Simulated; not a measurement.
## Geometry relaxation, with input and output: MgC₁₈ (part 3 of 3)

MgC₁₈ (slab, 19 atoms in the cell); DFT PBE, scalar-relativistic, plane waves, PAW, no spin polarisation; cutoff 420 eV, 2×2×1 k-mesh, Gaussian smearing of 0.05 eV. It belongs to a series of runs on one base structure; here: end point A relaxed.

Geometry of the input (Å; fractional positions):
```
7.3980  0.0000  0.0000
-3.6990  6.4069  0.0000
0.0000  0.0000  11.0000
C  0.0000  0.0000  0.0909
C  0.2222  0.1111  0.0909
C  0.0000  0.3333  0.0909
C  0.2222  0.4444  0.0909
C  -0.0000  0.6667  0.0909
C  0.2222  0.7778  0.0909
C  0.3333  0.0000  0.0909
C  0.5556  0.1111  0.0909
C  0.3333  0.3333  0.0909
C  0.5556  0.4444  0.0909
C  0.3333  0.6667  0.0909
C  0.5556  0.7778  0.0909
C  0.6667  0.0000  0.0909
C  0.8889  0.1111  0.0909
C  0.6667  0.3333  0.0909
C  0.8889  0.4444  0.0909
C  0.6667  0.6667  0.0909
C  0.8889  0.7778  0.0909
Mg 0.5022  0.3661  0.2864
```

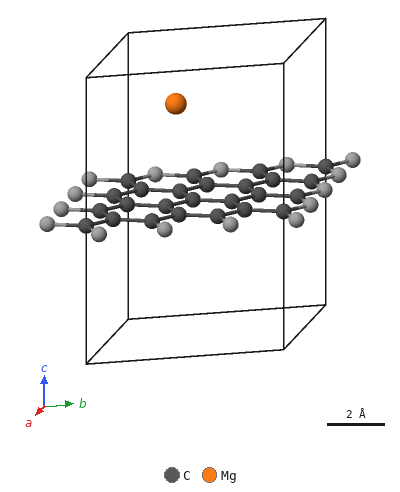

Fig. 1: The geometry at step 8 of the log (ball-and-stick view of the cell of the calculation, with the vacuum cut short, seen slightly off an axis; neighbours outside the cell are drawn fainter).

Trajectory as extended XYZ, continued
```
19
Lattice="7.3980 0.0000 0.0000 -3.6990 6.4069 0.0000 0.0000 0.0000 11.0000" Properties=species:S:1:pos:R:3:forces:R:3 step=3 energy=-6438.51256
C    -0.0053    0.0043    0.9890    0.0223  -0.1686  -0.0059
C     1.2311    0.7134    0.9909    0.0811   0.1788  -0.0194
C    -1.2350    2.1399    0.9840   -0.0769  -0.0324  -0.0047
C    -0.0064    2.8590    0.9843    0.1267   0.0531  -0.0112
C    -2.4648    4.2775    0.9873   -0.0254  -0.0922  -0.0163
C    -1.2344    4.9873    0.9864    0.0233   0.1141   0.0292
C     2.4646    0.0007    0.9852   -0.0843  -0.0478  -0.0218
C     3.7008    0.7149    0.9902    0.0409   0.2181  -0.0212
C     1.2263    2.1398    0.9934    0.0163  -0.0637  -0.0639
C     2.4657    2.8589    0.9867    0.0132   0.1179  -0.1345
C    -0.0033    4.2770    0.9875   -0.0430  -0.1446  -0.0176
C     1.2317    4.9922    0.9834    0.1095   0.1104  -0.0163
C     4.9353    0.0054    0.9893   -0.0790  -0.1196   0.0008
C     6.1639    0.7180    0.9883    0.0169   0.0991  -0.0065
C     3.7041    2.1386    0.9943   -0.0983  -0.1101  -0.0538
C     4.9371    2.8580    0.9870    0.0154   0.0087  -0.0118
C     2.4644    4.2851    0.9716   -0.0713  -0.2167   0.0037
C     3.7001    4.9927    0.9818    0.0089   0.1631  -0.0135
Mg    2.3766    2.2306    3.3893    0.0039  -0.0676   0.3850
19
Lattice="7.3980 0.0000 0.0000 -3.6990 6.4069 0.0000 0.0000 0.0000 11.0000" Properties=species:S:1:pos:R:3:forces:R:3 step=5 energy=-6438.66357
C    -0.0038   -0.0018    0.9620    0.0509   0.1899  -0.0188
C     1.2369    0.7225    0.9624   -0.1491  -0.1651  -0.0162
C    -1.2379    2.1338    0.9541    0.1218   0.2136   0.0059
C     0.0006    2.8595    0.9595   -0.0992  -0.1207   0.0193
C    -2.4674    4.2721    0.9681    0.0467   0.0643  -0.0192
C    -1.2333    4.9940    0.9690    0.0457  -0.1354  -0.0045
C     2.4610    0.0010    0.9598    0.1413   0.0701   0.0051
C     3.7017    0.7254    0.9601   -0.0503  -0.2677   0.0042
C     1.2284    2.1353    0.9775    0.0134   0.1358  -0.0423
C     2.4668    2.8620    0.9916    0.0396  -0.1527  -0.2017
C    -0.0030    4.2694    0.9686   -0.0135   0.1826  -0.0271
C     1.2370    4.9947    0.9629   -0.1105  -0.0763  -0.0153
C     4.9321    0.0011    0.9637   -0.0298   0.0707  -0.0088
C     6.1651    0.7230    0.9632    0.0350  -0.1955  -0.0143
C     3.6994    2.1329    0.9684    0.0223   0.2536  -0.0351
C     4.9372    2.8576    0.9584   -0.0864  -0.0453  -0.0063
C     2.4617    4.2740    0.9570    0.1179   0.1596   0.0443
C     3.7021    4.9968    0.9598   -0.0883  -0.1688  -0.0023
Mg    2.3677    2.2403    3.7839   -0.0069  -0.0122   0.3382
19
Lattice="7.3980 0.0000 0.0000 -3.6990 6.4069 0.0000 0.0000 0.0000 11.0000" Properties=species:S:1:pos:R:3:forces:R:3 step=6 energy=-6438.72824
C    -0.0025   -0.0015    0.9525   -0.0274   0.0927  -0.0102
C     1.2365    0.7226    0.9484   -0.0308  -0.0456   0.0180
C    -1.2359    2.1376    0.9478    0.0202  -0.0918   0.0027
C     0.0018    2.8604    0.9517   -0.0527  -0.0905   0.0034
C    -2.4678    4.2704    0.9600    0.0266   0.1365  -0.0314
C    -1.2300    4.9935    0.9632   -0.0705  -0.0711  -0.0268
C     2.4636   -0.0008    0.9510   -0.0072   0.0738  -0.0052
C     3.7005    0.7226    0.9489    0.0021   0.0229  -0.0028
C     1.2299    2.1363    0.9600   -0.0349  -0.0222  -0.0290
C     2.4690    2.8609    0.9690   -0.0372  -0.0602  -0.1679
C    -0.0035    4.2706    0.9598    0.0419   0.0777  -0.0163
C     1.2355    4.9947    0.9538   -0.0003  -0.0999   0.0024
C     4.9289   -0.0019    0.9565    0.1177   0.1477  -0.0215
C     6.1676    0.7219    0.9565   -0.0533   0.0207  -0.0330
C     3.6965    2.1364    0.9480    0.1118  -0.0659   0.0236
C     4.9351    2.8602    0.9470    0.0000  -0.1201   0.0043
C     2.4633    4.2718    0.9474    0.0197   0.1749   0.0339
C     3.7016    4.9948    0.9517   -0.0213  -0.0721  -0.0057
Mg    2.3623    2.2430    3.9768   -0.0043  -0.0076   0.2672
19
Lattice="7.3980 0.0000 0.0000 -3.6990 6.4069 0.0000 0.0000 0.0000 11.0000" Properties=species:S:1:pos:R:3:forces:R:3 step=7 energy=-6438.77790
C    -0.0022    0.0005    0.9433   -0.0468   0.0046  -0.0065
C     1.2361    0.7239    0.9393   -0.0155   0.0248   0.0072
C    -1.2357    2.1384    0.9390   -0.0048  -0.1218   0.0069
C     0.0019    2.8604    0.9413   -0.0130   0.0003   0.0004
C    -2.4678    4.2722    0.9491   -0.0217   0.0189  -0.0343
C    -1.2304    4.9946    0.9523   -0.0136   0.0141  -0.0161
C     2.4635    0.0015    0.9426   -0.0120  -0.0240  -0.0048
C     3.7003    0.7242    0.9402    0.0384   0.0341  -0.0132
C     1.2306    2.1378    0.9430   -0.0581  -0.0753  -0.0177
C     2.4686    2.8607    0.9455    0.0043   0.0228  -0.0911
C    -0.0031    4.2721    0.9497    0.0096   0.0042  -0.0235
C     1.2356    4.9950    0.9450   -0.0063   0.0176  -0.0103
C     4.9291    0.0004    0.9467    0.0394   0.0255  -0.0149
C     6.1673    0.7229    0.9455    0.0002   0.0756  -0.0249
C     3.6963    2.1377    0.9349    0.0479  -0.0862   0.0278
C     4.9345    2.8601    0.9378    0.0271   0.0060   0.0021
C     2.4635    4.2730    0.9362   -0.0013   0.0489   0.0345
C     3.7011    4.9953    0.9426    0.0284   0.0153  -0.0111
Mg    2.3631    2.2224    4.1757   -0.0020  -0.0048   0.1856
19
Lattice="7.3980 0.0000 0.0000 -3.6990 6.4069 0.0000 0.0000 0.0000 11.0000" Properties=species:S:1:pos:R:3:forces:R:3 step=8 energy=-6438.80927
C    -0.0029    0.0010    0.9336   -0.0009   0.0237  -0.0009
C     1.2348    0.7247    0.9306    0.0404  -0.0459  -0.0077
C    -1.2355    2.1366    0.9316    0.0026  -0.0015  -0.0045
C     0.0018    2.8601    0.9310   -0.0026   0.0246  -0.0071
C    -2.4681    4.2722    0.9355   -0.0156   0.0215  -0.0075
C    -1.2302    4.9959    0.9383   -0.0292  -0.0326  -0.0134
C     2.4635    0.0003    0.9332   -0.0017   0.0780  -0.0078
C     3.7022    0.7244    0.9309   -0.0653  -0.0081  -0.0031
C     1.2294    2.1363    0.9283    0.0310   0.0327  -0.0084
C     2.4688    2.8607    0.9266   -0.0179   0.0015   0.0049
C    -0.0034    4.2724    0.9362    0.0599  -0.0014  -0.0084
C     1.2356    4.9971    0.9346   -0.0274  -0.0796  -0.0048
C     4.9292    0.0008    0.9353    0.0556   0.0431  -0.0053
C     6.1677    0.7246    0.9343   -0.0243  -0.0128  -0.0060
C     3.6972    2.1365    0.9268    0.0085   0.0140  -0.0093
C     4.9353    2.8604    0.9299   -0.0226  -0.0049   0.0006
C     2.4636    4.2734    0.9296   -0.0015   0.0008  -0.0227
C     3.7015    4.9967    0.9331    0.0112  -0.0491  -0.0031
Mg    2.3620    2.2193    4.3707   -0.0004  -0.0041   0.1137
19
Lattice="7.3980 0.0000 0.0000 -3.6990 6.4069 0.0000 0.0000 0.0000 11.0000" Properties=species:S:1:pos:R:3:forces:R:3 step=9 energy=-6438.82554
C    -0.0021    0.0011    0.9238    0.0068  -0.0030  -0.0058
C     1.2369    0.7255    0.9212   -0.1138   0.0307  -0.0145
C    -1.2358    2.1376    0.9226    0.0123   0.0247  -0.0083
C     0.0035    2.8623    0.9200   -0.0632  -0.1134  -0.0108
C    -2.4699    4.2722    0.9234    0.1160   0.0614   0.0022
C    -1.2308    4.9967    0.9242    0.0030  -0.0144   0.0101
C     2.4632    0.0031    0.9231    0.0218  -0.1166  -0.0139
C     3.6997    0.7259    0.9221    0.1011   0.0081  -0.0107
C     1.2318    2.1387    0.9153   -0.0781  -0.0728   0.0163
C     2.4682    2.8616    0.9134    0.0021  -0.0384   0.0248
C    -0.0012    4.2720    0.9231   -0.1126   0.0797  -0.0048
C     1.2351    4.9944    0.9231    0.0481   0.1113  -0.0115
C     4.9291    0.0012    0.9240   -0.0118  -0.0092   0.0037
C     6.1674    0.7252    0.9235   -0.0030  -0.0086   0.0028
C     3.6951    2.1386    0.9178    0.0836  -0.0639  -0.0038
C     4.9332    2.8620    0.9218    0.0449  -0.0994  -0.0150
C     2.4632    4.2709    0.9187    0.0201   0.1361  -0.0130
C     3.7019    4.9948    0.9230   -0.0773   0.0906  -0.0090
Mg    2.3637    2.2096    4.5658    0.0000  -0.0028   0.0599
19
Lattice="7.3980 0.0000 0.0000 -3.6990 6.4069 0.0000 0.0000 0.0000 11.0000" Properties=species:S:1:pos:R:3:forces:R:3 step=11 energy=-6438.83819
C    -0.0027    0.0029    0.9028   -0.0002  -0.0050   0.0010
C     1.2345    0.7264    0.9025    0.0167  -0.0034   0.0002
C    -1.2356    2.1384    0.9024    0.0014  -0.0031   0.0003
C     0.0017    2.8620    0.9022    0.0002   0.0155  -0.0026
C    -2.4685    4.2740    0.9029   -0.0050  -0.0064   0.0016
C    -1.2311    4.9977    0.9037   -0.0073   0.0019  -0.0044
C     2.4635    0.0025    0.9031   -0.0008   0.0122  -0.0008
C     3.7011    0.7264    0.9027   -0.0195   0.0028   0.0013
C     1.2302    2.1382    0.9021    0.0075   0.0034  -0.0045
C     2.4679    2.8620    0.9016   -0.0054   0.0137   0.0047
C    -0.0028    4.2741    0.9029    0.0151  -0.0117   0.0032
C     1.2348    4.9980    0.9028   -0.0036  -0.0105   0.0038
C     4.9295    0.0028    0.9033    0.0104  -0.0020  -0.0020
C     6.1669    0.7266    0.9031   -0.0074  -0.0006  -0.0007
C     3.6966    2.1383    0.9020    0.0014  -0.0013  -0.0052
C     4.9340    2.8620    0.9021   -0.0050   0.0125   0.0005
C     2.4635    4.2742    0.9025   -0.0007  -0.0093  -0.0105
C     3.7008    4.9980    0.9027    0.0023  -0.0075   0.0023
Mg    2.3679    2.1888    4.9026    0.0001  -0.0012   0.0109
19
Lattice="7.3980 0.0000 0.0000 -3.6990 6.4069 0.0000 0.0000 0.0000 11.0000" Properties=species:S:1:pos:R:3:forces:R:3 step=12 energy=-6438.83898
C    -0.0027    0.0032    0.8972    0.0038  -0.0017  -0.0014
C     1.2347    0.7271    0.8969   -0.0027   0.0005  -0.0025
C    -1.2356    2.1389    0.8968    0.0009  -0.0045  -0.0032
C     0.0016    2.8628    0.8963   -0.0026   0.0030   0.0013
C    -2.4686    4.2745    0.8973    0.0041   0.0014  -0.0013
C    -1.2313    4.9983    0.8972   -0.0064  -0.0002   0.0083
C     2.4635    0.0032    0.8973    0.0004   0.0000  -0.0013
C     3.7006    0.7270    0.8972   -0.0020   0.0062  -0.0042
C     1.2303    2.1389    0.8958    0.0026  -0.0014   0.0059
C     2.4677    2.8628    0.8961   -0.0061   0.0018  -0.0080
C    -0.0026    4.2745    0.8974    0.0052  -0.0037  -0.0042
C     1.2347    4.9984    0.8974   -0.0038  -0.0015  -0.0068
C     4.9294    0.0032    0.8972    0.0063   0.0032   0.0040
C     6.1667    0.7271    0.8969   -0.0060   0.0035   0.0020
C     3.6964    2.1389    0.8961    0.0070  -0.0065   0.0052
C     4.9337    2.8628    0.8967   -0.0019  -0.0014  -0.0026
C     2.4634    4.2746    0.8957    0.0011  -0.0012   0.0101
C     3.7006    4.9983    0.8972    0.0002   0.0035  -0.0050
Mg    2.3696    2.1788    5.0074    0.0001  -0.0009   0.0033
19
Lattice="7.3980 0.0000 0.0000 -3.6990 6.4069 0.0000 0.0000 0.0000 11.0000" Properties=species:S:1:pos:R:3:forces:R:3 step=13 energy=-6438.83908
C    -0.0026    0.0037    0.8938    0.0039  -0.0027   0.0012
C     1.2345    0.7276    0.8936   -0.0059   0.0012   0.0024
C    -1.2356    2.1393    0.8934    0.0040   0.0016   0.0059
C     0.0015    2.8633    0.8935   -0.0040  -0.0009  -0.0042
C    -2.4686    4.2750    0.8939    0.0055  -0.0005   0.0031
C    -1.2315    4.9988    0.8950   -0.0029   0.0022  -0.0135
C     2.4634    0.0038    0.8940    0.0044  -0.0053   0.0021
C     3.7005    0.7277    0.8937   -0.0011  -0.0006   0.0060
C     1.2304    2.1394    0.8936    0.0022  -0.0010  -0.0091
C     2.4675    2.8633    0.8925   -0.0030   0.0013   0.0168
C    -0.0026    4.2749    0.8936    0.0010   0.0007   0.0072
C     1.2345    4.9989    0.8934   -0.0016   0.0046   0.0114
C     4.9295    0.0038    0.8945    0.0020  -0.0036  -0.0070
C     6.1665    0.7277    0.8943   -0.0033  -0.0008  -0.0027
C     3.6965    2.1394    0.8936    0.0043   0.0000  -0.0109
C     4.9336    2.8633    0.8933   -0.0035   0.0003   0.0021
C     2.4634    4.2750    0.8940    0.0043   0.0014  -0.0194
C     3.7006    4.9989    0.8935   -0.0064   0.0029   0.0081
Mg    2.3709    2.1696    5.0626    0.0001  -0.0008   0.0004
```

Results in brief

```json
{"quantity": "outcome", "value": "converged"}
{"quantity": "electrons treated", "value": "82"}
{"quantity": "free energy", "value": "−6438.8391 eV"}
{"quantity": "Fermi energy", "value": "−0.360 eV"}
{"quantity": "final volume", "value": "521.38 Å³"}
{"quantity": "largest force (length of the vector) at the end", "value": "0.020 eV/Å"}
{"quantity": "hardware", "value": "1 thread of Arm Neoverse V2, 24 GiB of memory available, shared host"}
{"quantity": "wall time", "value": "80 s"}
{"quantity": "peak memory", "value": "0.61 GiB"}
```

Notes

Warnings of the run: the exchange-correlation potential is rough where the density is thin. The k-point mesh may be coarse for a cell of this size, so the results may not be converged.
